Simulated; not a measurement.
**Run report: CH4F2GeO2, molecular dynamics (part 1 of 3)**

System: CH4F2GeO2.
Method: RKS B3LYP-D4/def2-SVP.

It belongs to a series of runs on one base structure; here: dynamics from the highest image of the converged band. Figures and captions count atoms from 1; the log counts them from 0 in places.

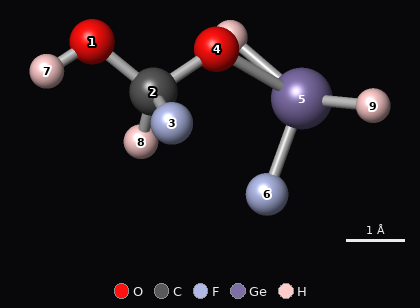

The starting structure (ball-and-stick view, seen at a tilt; atoms are numbered from 1 in the order of the input). Sticks mark near contacts. Bond lengths as drawn: C–F 1.38 Å, C–H 1.11 Å, C–O 1.37 to 1.38 Å, F–Ge 1.76 Å, Ge–H 1.56 to 1.64 Å, Ge–O 2.03 Å and H–O 0.97 Å.

### The input
```yaml
crystal:
  periodic: [false, false, false]
  atoms:
    - { symbol: O, position_ang: [-0.867876, 0.571783, 1.884332] }
    - { symbol: C, position_ang: [-0.575455, -0.092371, 0.724109] }
    - { symbol: F, position_ang: [-0.677664, -1.454582, 0.909375] }
    - { symbol: O, position_ang: [0.734622, 0.187475, 0.403111] }
    - { symbol: Ge, position_ang: [1.366913, 0.198048, -1.528444] }
    - { symbol: F, position_ang: [-0.130459, -0.262945, -2.330665] }
    - { symbol: H, position_ang: [-1.799008, 0.418438, 2.09798] }
    - { symbol: H, position_ang: [-1.274375, 0.148549, -0.102646] }
    - { symbol: H, position_ang: [2.245822, -1.080381, -1.68998] }
    - { symbol: H, position_ang: [1.060681, 1.314885, -0.364271] }
basis:
  gaussian: { orbitals: def2-SVP }
hamiltonian:
  xc: b3lyp
  dispersion: d4
md:
  timestep: 0.5
  n_steps: 200
  ensemble: nve
  temperature: 300.0
  initial_velocities: maxwell_boltzmann
  seed: 11547
```

Launched with:
```bash
dft run input.yaml --threads 2 --pin off --max-ram 3072MiB --backend cpu --events-out ev --progress --plain --runs-dir out
```

### Output
```
Engine: dft, x86_64-unknown-linux-gnu
Functional definition: B3LYP
  parameter a0 = 0.2
  parameter ax = 0.72
  parameter ac = 0.81
  exchange = (1 - a0 - ax)*slater_x + ax*b88_x + a0*exact_x
  correlation = (1 - ac)*vwn_rpa_c + ac*lyp_c
1291 factors; integrals over basis functions are off by at most 2.5e-4 eV
mean field evaluation 1: about -67124.8594 eV, gradient 6.9e1 eV
mean field evaluation 2: about -67092.8267 eV, gradient 1.4e2 eV
mean field evaluation 4: about -67132.7744 eV, gradient 9.2e0 eV
mean field evaluation 8: about -67132.9510 eV, gradient 2.1e-1 eV
mean field evaluation 16: about -67132.9511 eV, gradient 3.0e-5 eV
mean field -67132.95106393 eV, -2467.0904472507 hartree, gradient 3.0e-5 eV, S^2 0.000000; 0 other end points of the search recorded, 0 dependent functions left out
the calculation of the forces begins
reference -67132.95128898 eV, -2467.0904555212 hartree; 38, 38 occupied and 84, 84 virtual orbitals, 1291 factors
md step     0: t =     0.00 fs  T =   300.0 K  F+E_penalty+E_count = -67133.25657121 eV  E_kin = 0.310224 eV  conserved = -67132.94634721 eV  (28 SCF iters)
these checks for a lower state are left out or cut short: starts, cluster_reference, orbital_swaps, neighbouring_geometries, increment
1291 factors; integrals over basis functions are off by at most 2.4e-4 eV
mean field -67132.94348359 eV, -2467.0901686784 hartree, gradient 1.2e-5 eV, S^2 0.000000; 0 other end points of the search recorded, 0 dependent functions left out
the calculation of the forces begins
reference -67132.94370827 eV, -2467.0901769352 hartree; 38, 38 occupied and 84, 84 virtual orbitals, 1291 factors
md step     1: t =     0.50 fs  T =   292.5 K  F+E_penalty+E_count = -67133.24873644 eV  E_kin = 0.302511 eV  conserved = -67132.94622534 eV  (31 SCF iters, 3 dispersion substeps)
[... from here on the SCF iterations and repeated set-up lines of each step are left out, up to the last step ...]
md step     2: t =     1.00 fs  T =   272.2 K  F+E_penalty+E_count = -67133.22732404 eV  E_kin = 0.281470 eV  conserved = -67132.94585367 eV  (31 SCF iters, 3 dispersion substeps)
md step     3: t =     1.50 fs  T =   244.5 K  F+E_penalty+E_count = -67133.19819176 eV  E_kin = 0.252818 eV  conserved = -67132.94537345 eV  (32 SCF iters, 3 dispersion substeps)
md step     4: t =     2.00 fs  T =   216.5 K  F+E_penalty+E_count = -67133.16884804 eV  E_kin = 0.223873 eV  conserved = -67132.94497469 eV  (32 SCF iters, 3 dispersion substeps)
md step     5: t =     2.50 fs  T =   194.2 K  F+E_penalty+E_count = -67133.14555444 eV  E_kin = 0.200769 eV  conserved = -67132.94478558 eV  (31 SCF iters, 3 dispersion substeps)
md step     6: t =     3.00 fs  T =   180.4 K  F+E_penalty+E_count = -67133.13136376 eV  E_kin = 0.186561 eV  conserved = -67132.94480287 eV  (31 SCF iters, 3 dispersion substeps)
md step     7: t =     3.50 fs  T =   175.2 K  F+E_penalty+E_count = -67133.12612046 eV  E_kin = 0.181194 eV  conserved = -67132.94492630 eV  (32 SCF iters, 3 dispersion substeps)
md step     8: t =     4.00 fs  T =   176.9 K  F+E_penalty+E_count = -67133.12793538 eV  E_kin = 0.182881 eV  conserved = -67132.94505487 eV  (31 SCF iters, 3 dispersion substeps)
md step     9: t =     4.50 fs  T =   183.4 K  F+E_penalty+E_count = -67133.13474613 eV  E_kin = 0.189600 eV  conserved = -67132.94514638 eV  (32 SCF iters, 3 dispersion substeps)
md step    10: t =     5.00 fs  T =   193.3 K  F+E_penalty+E_count = -67133.14504415 eV  E_kin = 0.199837 eV  conserved = -67132.94520738 eV  (31 SCF iters, 3 dispersion substeps)
md step    11: t =     5.50 fs  T =   205.6 K  F+E_penalty+E_count = -67133.15785083 eV  E_kin = 0.212599 eV  conserved = -67132.94525192 eV  (31 SCF iters, 3 dispersion substeps)
md step    12: t =     6.00 fs  T =   219.8 K  F+E_penalty+E_count = -67133.17252488 eV  E_kin = 0.227251 eV  conserved = -67132.94527420 eV  (31 SCF iters, 3 dispersion substeps)
md step    13: t =     6.50 fs  T =   235.5 K  F+E_penalty+E_count = -67133.18881853 eV  E_kin = 0.243568 eV  conserved = -67132.94525093 eV  (31 SCF iters, 3 dispersion substeps)
md step    14: t =     7.00 fs  T =   253.4 K  F+E_penalty+E_count = -67133.20717534 eV  E_kin = 0.262011 eV  conserved = -67132.94516455 eV  (31 SCF iters, 3 dispersion substeps)
md step    15: t =     7.50 fs  T =   274.6 K  F+E_penalty+E_count = -67133.22895788 eV  E_kin = 0.283935 eV  conserved = -67132.94502335 eV  (32 SCF iters, 3 dispersion substeps)
md step    16: t =     8.00 fs  T =   301.2 K  F+E_penalty+E_count = -67133.25631212 eV  E_kin = 0.311448 eV  conserved = -67132.94486411 eV  (32 SCF iters, 3 dispersion substeps)
md step    17: t =     8.50 fs  T =   335.5 K  F+E_penalty+E_count = -67133.29167158 eV  E_kin = 0.346949 eV  conserved = -67132.94472239 eV  (29 SCF iters, 3 dispersion substeps)
md step    18: t =     9.00 fs  T =   379.7 K  F+E_penalty+E_count = -67133.33729322 eV  E_kin = 0.392684 eV  conserved = -67132.94460954 eV  (32 SCF iters, 3 dispersion substeps)
md step    19: t =     9.50 fs  T =   435.8 K  F+E_penalty+E_count = -67133.39514651 eV  E_kin = 0.450618 eV  conserved = -67132.94452900 eV  (32 SCF iters, 3 dispersion substeps)
md step    20: t =    10.00 fs  T =   505.1 K  F+E_penalty+E_count = -67133.46684265 eV  E_kin = 0.522289 eV  conserved = -67132.94455337 eV  (32 SCF iters, 3 dispersion substeps)
md step    21: t =    10.50 fs  T =   587.7 K  F+E_penalty+E_count = -67133.55258883 eV  E_kin = 0.607715 eV  conserved = -67132.94487349 eV  (31 SCF iters, 3 dispersion substeps)
md step    22: t =    11.00 fs  T =   679.6 K  F+E_penalty+E_count = -67133.64852307 eV  E_kin = 0.702780 eV  conserved = -67132.94574321 eV  (31 SCF iters, 3 dispersion substeps)
md step    23: t =    11.50 fs  T =   769.9 K  F+E_penalty+E_count = -67133.74336385 eV  E_kin = 0.796093 eV  conserved = -67132.94727107 eV  (31 SCF iters, 3 dispersion substeps)
md step    24: t =    12.00 fs  T =   839.9 K  F+E_penalty+E_count = -67133.81753624 eV  E_kin = 0.868489 eV  conserved = -67132.94904685 eV  (31 SCF iters, 3 dispersion substeps)
md step    25: t =    12.50 fs  T =   870.5 K  F+E_penalty+E_count = -67133.85001130 eV  E_kin = 0.900215 eV  conserved = -67132.94979605 eV  (31 SCF iters, 3 dispersion substeps)
md step    26: t =    13.00 fs  T =   859.5 K  F+E_penalty+E_count = -67133.83673583 eV  E_kin = 0.888832 eV  conserved = -67132.94790412 eV  (31 SCF iters, 3 dispersion substeps)
md step    27: t =    13.50 fs  T =   838.6 K  F+E_penalty+E_count = -67133.81093370 eV  E_kin = 0.867130 eV  conserved = -67132.94380366 eV  (30 SCF iters, 3 dispersion substeps)
md step    28: t =    14.00 fs  T =   861.5 K  F+E_penalty+E_count = -67133.83242345 eV  E_kin = 0.890881 eV  conserved = -67132.94154243 eV  (30 SCF iters, 3 dispersion substeps)
md step    29: t =    14.50 fs  T =   954.5 K  F+E_penalty+E_count = -67133.93127976 eV  E_kin = 0.987081 eV  conserved = -67132.94419888 eV  (30 SCF iters, 3 dispersion substeps)
md step    30: t =    15.00 fs  T =  1083.5 K  F+E_penalty+E_count = -67134.06941881 eV  E_kin = 1.120418 eV  conserved = -67132.94900033 eV  (31 SCF iters, 3 dispersion substeps)
md step    31: t =    15.50 fs  T =  1185.9 K  F+E_penalty+E_count = -67134.17794766 eV  E_kin = 1.226307 eV  conserved = -67132.95164108 eV  (31 SCF iters, 3 dispersion substeps)
md step    32: t =    16.00 fs  T =  1223.0 K  F+E_penalty+E_count = -67134.21599529 eV  E_kin = 1.264669 eV  conserved = -67132.95132678 eV  (31 SCF iters, 3 dispersion substeps)
md step    33: t =    16.50 fs  T =  1194.9 K  F+E_penalty+E_count = -67134.18514465 eV  E_kin = 1.235582 eV  conserved = -67132.94956307 eV  (31 SCF iters, 3 dispersion substeps)
md step    34: t =    17.00 fs  T =  1124.3 K  F+E_penalty+E_count = -67134.11022776 eV  E_kin = 1.162570 eV  conserved = -67132.94765819 eV  (31 SCF iters, 3 dispersion substeps)
md step    35: t =    17.50 fs  T =  1038.7 K  F+E_penalty+E_count = -67134.02013727 eV  E_kin = 1.074056 eV  conserved = -67132.94608149 eV  (31 SCF iters, 3 dispersion substeps)
md step    36: t =    18.00 fs  T =   962.2 K  F+E_penalty+E_count = -67133.93984638 eV  E_kin = 0.995006 eV  conserved = -67132.94484001 eV  (29 SCF iters, 3 dispersion substeps)
md step    37: t =    18.50 fs  T =   914.4 K  F+E_penalty+E_count = -67133.88940936 eV  E_kin = 0.945518 eV  conserved = -67132.94389154 eV  (31 SCF iters, 3 dispersion substeps)
md step    38: t =    19.00 fs  T =   909.7 K  F+E_penalty+E_count = -67133.88403271 eV  E_kin = 0.940689 eV  conserved = -67132.94334419 eV  (31 SCF iters, 3 dispersion substeps)
md step    39: t =    19.50 fs  T =   956.2 K  F+E_penalty+E_count = -67133.93224618 eV  E_kin = 0.988820 eV  conserved = -67132.94342614 eV  (30 SCF iters, 3 dispersion substeps)
md step    40: t =    20.00 fs  T =  1052.2 K  F+E_penalty+E_count = -67134.03243089 eV  E_kin = 1.088092 eV  conserved = -67132.94433922 eV  (30 SCF iters, 3 dispersion substeps)
md step    41: t =    20.50 fs  T =  1183.4 K  F+E_penalty+E_count = -67134.16985845 eV  E_kin = 1.223733 eV  conserved = -67132.94612516 eV  (30 SCF iters, 3 dispersion substeps)
md step    42: t =    21.00 fs  T =  1322.7 K  F+E_penalty+E_count = -67134.31635178 eV  E_kin = 1.367754 eV  conserved = -67132.94859749 eV  (30 SCF iters, 3 dispersion substeps)
md step    43: t =    21.50 fs  T =  1433.8 K  F+E_penalty+E_count = -67134.43386510 eV  E_kin = 1.482690 eV  conserved = -67132.95117518 eV  (30 SCF iters, 3 dispersion substeps)
md step    44: t =    22.00 fs  T =  1481.5 K  F+E_penalty+E_count = -67134.48449934 eV  E_kin = 1.531975 eV  conserved = -67132.95252454 eV  (30 SCF iters, 3 dispersion substeps)
md step    45: t =    22.50 fs  T =  1451.1 K  F+E_penalty+E_count = -67134.45122595 eV  E_kin = 1.500537 eV  conserved = -67132.95068943 eV  (30 SCF iters, 3 dispersion substeps)
md step    46: t =    23.00 fs  T =  1372.4 K  F+E_penalty+E_count = -67134.36456235 eV  E_kin = 1.419220 eV  conserved = -67132.94534201 eV  (30 SCF iters, 3 dispersion substeps)
md step    47: t =    23.50 fs  T =  1316.6 K  F+E_penalty+E_count = -67134.30224406 eV  E_kin = 1.361474 eV  conserved = -67132.94077048 eV  (29 SCF iters, 3 dispersion substeps)
md step    48: t =    24.00 fs  T =  1339.8 K  F+E_penalty+E_count = -67134.32766105 eV  E_kin = 1.385476 eV  conserved = -67132.94218465 eV  (30 SCF iters, 3 dispersion substeps)
md step    49: t =    24.50 fs  T =  1425.3 K  F+E_penalty+E_count = -67134.42165421 eV  E_kin = 1.473883 eV  conserved = -67132.94777156 eV  (30 SCF iters, 3 dispersion substeps)
md step    50: t =    25.00 fs  T =  1502.9 K  F+E_penalty+E_count = -67134.50583771 eV  E_kin = 1.554135 eV  conserved = -67132.95170288 eV  (30 SCF iters, 3 dispersion substeps)
md step    51: t =    25.50 fs  T =  1517.3 K  F+E_penalty+E_count = -67134.52095420 eV  E_kin = 1.568995 eV  conserved = -67132.95195926 eV  (30 SCF iters, 3 dispersion substeps)
md step    52: t =    26.00 fs  T =  1459.6 K  F+E_penalty+E_count = -67134.45939329 eV  E_kin = 1.509294 eV  conserved = -67132.95009938 eV  (30 SCF iters, 3 dispersion substeps)
md step    53: t =    26.50 fs  T =  1352.8 K  F+E_penalty+E_count = -67134.34675785 eV  E_kin = 1.398897 eV  conserved = -67132.94786087 eV  (30 SCF iters, 3 dispersion substeps)
md step    54: t =    27.00 fs  T =  1228.8 K  F+E_penalty+E_count = -67134.21672192 eV  E_kin = 1.270697 eV  conserved = -67132.94602442 eV  (30 SCF iters, 3 dispersion substeps)
md step    55: t =    27.50 fs  T =  1115.4 K  F+E_penalty+E_count = -67134.09816688 eV  E_kin = 1.153403 eV  conserved = -67132.94476354 eV  (30 SCF iters, 3 dispersion substeps)
md step    56: t =    28.00 fs  T =  1032.2 K  F+E_penalty+E_count = -67134.01145186 eV  E_kin = 1.067383 eV  conserved = -67132.94406898 eV  (29 SCF iters, 3 dispersion substeps)
md step    57: t =    28.50 fs  T =   990.4 K  F+E_penalty+E_count = -67133.96803516 eV  E_kin = 1.024150 eV  conserved = -67132.94388513 eV  (32 SCF iters, 3 dispersion substeps)
md step    58: t =    29.00 fs  T =   993.2 K  F+E_penalty+E_count = -67133.97114252 eV  E_kin = 1.027004 eV  conserved = -67132.94413819 eV  (31 SCF iters, 3 dispersion substeps)
md step    59: t =    29.50 fs  T =  1036.6 K  F+E_penalty+E_count = -67134.01678014 eV  E_kin = 1.071968 eV  conserved = -67132.94481173 eV  (29 SCF iters, 3 dispersion substeps)
md step    60: t =    30.00 fs  T =  1110.1 K  F+E_penalty+E_count = -67134.09394575 eV  E_kin = 1.147916 eV  conserved = -67132.94602990 eV  (30 SCF iters, 3 dispersion substeps)
md step    61: t =    30.50 fs  T =  1194.4 K  F+E_penalty+E_count = -67134.18307113 eV  E_kin = 1.235111 eV  conserved = -67132.94796016 eV  (30 SCF iters, 3 dispersion substeps)
md step    62: t =    31.00 fs  T =  1261.1 K  F+E_penalty+E_count = -67134.25447398 eV  E_kin = 1.304111 eV  conserved = -67132.95036287 eV  (30 SCF iters, 3 dispersion substeps)
md step    63: t =    31.50 fs  T =  1278.0 K  F+E_penalty+E_count = -67134.27350371 eV  E_kin = 1.321606 eV  conserved = -67132.95189806 eV  (30 SCF iters, 3 dispersion substeps)
md step    64: t =    32.00 fs  T =  1229.4 K  F+E_penalty+E_count = -67134.22148728 eV  E_kin = 1.271321 eV  conserved = -67132.95016659 eV  (30 SCF iters, 3 dispersion substeps)
md step    65: t =    32.50 fs  T =  1144.9 K  F+E_penalty+E_count = -67134.12843609 eV  E_kin = 1.183899 eV  conserved = -67132.94453682 eV  (30 SCF iters, 3 dispersion substeps)
md step    66: t =    33.00 fs  T =  1098.6 K  F+E_penalty+E_count = -67134.07602014 eV  E_kin = 1.136070 eV  conserved = -67132.93995059 eV  (30 SCF iters, 3 dispersion substeps)
md step    67: t =    33.50 fs  T =  1145.7 K  F+E_penalty+E_count = -67134.12700820 eV  E_kin = 1.184759 eV  conserved = -67132.94224876 eV  (30 SCF iters, 3 dispersion substeps)
md step    68: t =    34.00 fs  T =  1257.9 K  F+E_penalty+E_count = -67134.24945558 eV  E_kin = 1.300734 eV  conserved = -67132.94872111 eV  (30 SCF iters, 3 dispersion substeps)
md step    69: t =    34.50 fs  T =  1352.9 K  F+E_penalty+E_count = -67134.35161307 eV  E_kin = 1.398973 eV  conserved = -67132.95263966 eV  (31 SCF iters, 3 dispersion substeps)
md step    70: t =    35.00 fs  T =  1373.9 K  F+E_penalty+E_count = -67134.37297531 eV  E_kin = 1.420713 eV  conserved = -67132.95226248 eV  (31 SCF iters, 3 dispersion substeps)
md step    71: t =    35.50 fs  T =  1319.7 K  F+E_penalty+E_count = -67134.31434027 eV  E_kin = 1.364631 eV  conserved = -67132.94970903 eV  (31 SCF iters, 3 dispersion substeps)
md step    72: t =    36.00 fs  T =  1222.7 K  F+E_penalty+E_count = -67134.21142539 eV  E_kin = 1.264400 eV  conserved = -67132.94702575 eV  (31 SCF iters, 3 dispersion substeps)
md step    73: t =    36.50 fs  T =  1121.2 K  F+E_penalty+E_count = -67134.10456776 eV  E_kin = 1.159448 eV  conserved = -67132.94511979 eV  (30 SCF iters, 3 dispersion substeps)
md step    74: t =    37.00 fs  T =  1043.9 K  F+E_penalty+E_count = -67134.02358491 eV  E_kin = 1.079428 eV  conserved = -67132.94415716 eV  (30 SCF iters, 3 dispersion substeps)
md step    75: t =    37.50 fs  T =  1005.9 K  F+E_penalty+E_count = -67133.98412571 eV  E_kin = 1.040163 eV  conserved = -67132.94396239 eV  (30 SCF iters, 3 dispersion substeps)
md step    76: t =    38.00 fs  T =  1011.1 K  F+E_penalty+E_count = -67133.98977234 eV  E_kin = 1.045518 eV  conserved = -67132.94425428 eV  (29 SCF iters, 3 dispersion substeps)
md step    77: t =    38.50 fs  T =  1055.3 K  F+E_penalty+E_count = -67134.03612654 eV  E_kin = 1.091302 eV  conserved = -67132.94482410 eV  (30 SCF iters, 3 dispersion substeps)
md step    78: t =    39.00 fs  T =  1129.9 K  F+E_penalty+E_count = -67134.11400974 eV  E_kin = 1.168368 eV  conserved = -67132.94564180 eV  (30 SCF iters, 3 dispersion substeps)
md step    79: t =    39.50 fs  T =  1221.6 K  F+E_penalty+E_count = -67134.21009698 eV  E_kin = 1.263258 eV  conserved = -67132.94683912 eV  (30 SCF iters, 3 dispersion substeps)
md step    80: t =    40.00 fs  T =  1312.1 K  F+E_penalty+E_count = -67134.30531498 eV  E_kin = 1.356769 eV  conserved = -67132.94854632 eV  (30 SCF iters, 3 dispersion substeps)
md step    81: t =    40.50 fs  T =  1376.2 K  F+E_penalty+E_count = -67134.37364642 eV  E_kin = 1.423117 eV  conserved = -67132.95052980 eV  (30 SCF iters, 3 dispersion substeps)
md step    82: t =    41.00 fs  T =  1387.8 K  F+E_penalty+E_count = -67134.38680665 eV  E_kin = 1.435139 eV  conserved = -67132.95166769 eV  (30 SCF iters, 3 dispersion substeps)
md step    83: t =    41.50 fs  T =  1336.1 K  F+E_penalty+E_count = -67134.33167453 eV  E_kin = 1.381684 eV  conserved = -67132.94999028 eV  (30 SCF iters, 3 dispersion substeps)
md step    84: t =    42.00 fs  T =  1249.6 K  F+E_penalty+E_count = -67134.23715651 eV  E_kin = 1.292221 eV  conserved = -67132.94493514 eV  (30 SCF iters, 3 dispersion substeps)
md step    85: t =    42.50 fs  T =  1195.9 K  F+E_penalty+E_count = -67134.17722152 eV  E_kin = 1.236678 eV  conserved = -67132.94054373 eV  (30 SCF iters, 3 dispersion substeps)
md step    86: t =    43.00 fs  T =  1228.7 K  F+E_penalty+E_count = -67134.21258237 eV  E_kin = 1.270529 eV  conserved = -67132.94205363 eV  (30 SCF iters, 3 dispersion substeps)
md step    87: t =    43.50 fs  T =  1329.0 K  F+E_penalty+E_count = -67134.32202662 eV  E_kin = 1.374266 eV  conserved = -67132.94776092 eV  (30 SCF iters, 3 dispersion substeps)
```

Time and hardware: the B3LYP-D4/def2-SVP dynamics run behind this (10 atoms in its input) took 4.6 min (wall time) on 2 threads of AMD EPYC 9R45 (Zen 5), with a peak memory of 0.34 GiB. The host was shared, so the time is rough. The program was a development build.
